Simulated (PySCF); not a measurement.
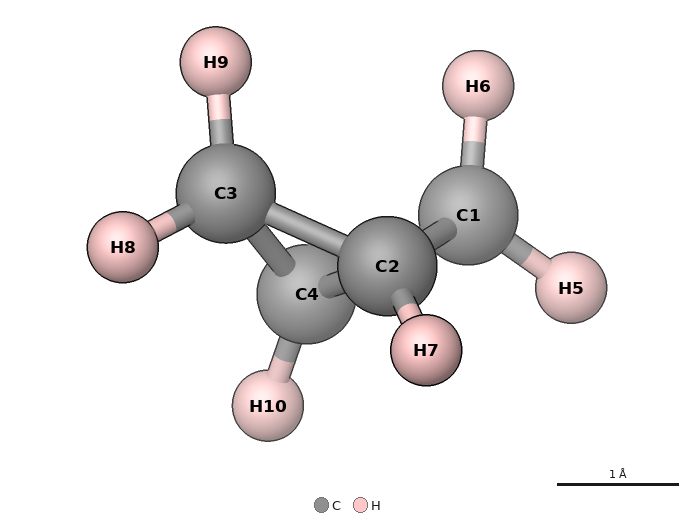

Orthographic view. Depth is shown by fading: the farther an atom, the more it takes the colour of the background. Computed geometry: PBE0-D3(BJ)/def2-SVP optimisation. No frequency run is at hand to confirm it as a minimum.

Write a Z-matrix (Å, degrees) in the order of the atom numbers, with these reference atoms: 2 to 1; 3 to 2, 1; 4 to 2, 1, 3; 5 to 1, 2, 4; 6 to 1, 5, 2; 7 to 2, 4, 3; 8 to 3, 4, 2; 9 to 3, 8, 4; 10 to 4, 2, 7.

```
C  
C    1   1.492
C    2   1.492   1    98.3
C    2   1.476   1    60.4   3    48.9
H    1   1.096   2   116.9   4  -106.8
H    1   1.101   5   114.2   2   146.4
H    2   1.089   4   130.8   3   119.5
H    3   1.096   4   116.9   2  -106.8
H    3   1.101   8   114.2   4   146.3
H    4   1.089   2   130.8   7    -0.1
```

The PBE0-D3(BJ)/def2-SVP geometry optimisation behind this (10 atoms in its input) took 15 s on one thread of Arm Neoverse V2, with a peak memory of 0.36 GiB. The host was shared with other jobs, which can slow a run.
